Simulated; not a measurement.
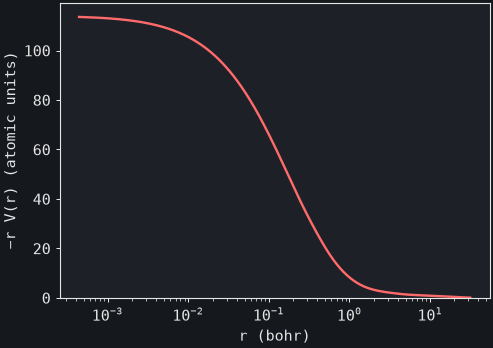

System: a free Fl atom, configuration [Rn] 5f14 6d10 6f2 7p2 (high spin). The calculation used the in-house radial solver at this level: scalar-relativistic Kohn-Sham, LDA (Slater exchange, Perdew-Wang correlation), spin-polarised, spherical densities, point nucleus.

The plot shows the screened charge −r V(r) of the Kohn-Sham potential of spin up.

What does the plot show?

Answer. Close to the nucleus it reaches 114, near the nuclear charge 114. It falls through 57, midway between the nuclear and the ionic charge, at r = 0.14 bohr, and stands at 0.10 at the end of the plot (r = 32 bohr); the net charge is 0. The exact potential would level off one unit above the net charge.

The run behind this took 0.4 s of wall time on one thread (processor not recorded).
